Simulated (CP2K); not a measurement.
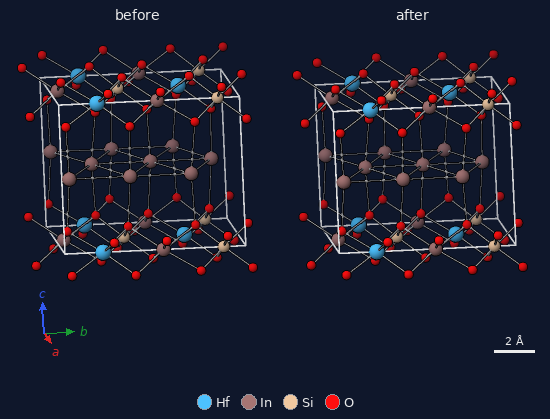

The structure of crystalline HfIn₄SiO₆ (a generated structure, set up in C2) before (left) and after (right) a relaxation, at one scale.

A ball-and-stick model of the conventional cell (2 times the calculation's cell), seen slightly off an axis. Lengths and directions refer to the drawn axes.

The run lets cell and atoms move.

Computed with Kohn-Sham DFT of a periodic cell, LDA, GTH-PADE with UZH-DZVP basis (CP2K). Set-up: k-point mesh 5 × 5 × 3; occupations fermi-dirac; smearing width 0.05 eV; target pressure 0 GPa; optimiser BFGS; no spin polarisation.

Summarise the run.

Answer. Over 17 geometry steps the energy falls by 44.3 meV per atom. The largest force component goes from 0.37 to 0.018 eV/Å. The largest moves relative to the cell, 0.046 Å, are those of O atoms. Largest moves by element: O 0.046 Å, In 0.011 Å, Hf 0.002 Å. Si stays in place. The drawn cell changes as follows: a 5.432 → 5.303 Å (−2.4 %), b 9.407 → 9.176 Å (−2.5 %), c 7.636 → 7.265 Å (−4.9 %), β 104.1° → 104.6°; the volume changes by −9.6 %. Some distances before and after: In–O 2.726 → 2.546 Å, In–In 3.164 → 3.079 Å, In–In 3.177 → 3.092 Å, Hf–In 3.136 → 3.061 Å. The space group stays C2 (No. 5).

The LDA cell relaxation behind this (12 atoms in its input) took 12 min (wall time) on 6 MPI ranks of Arm Neoverse V1. Launch command: `OMP_NUM_THREADS=1 mpirun -n 6 cp2k.psmp -i hfin4sio6_vcrelax.inp -o hfin4sio6_vcrelax.out`. The host was shared with other jobs, which can slow a run.
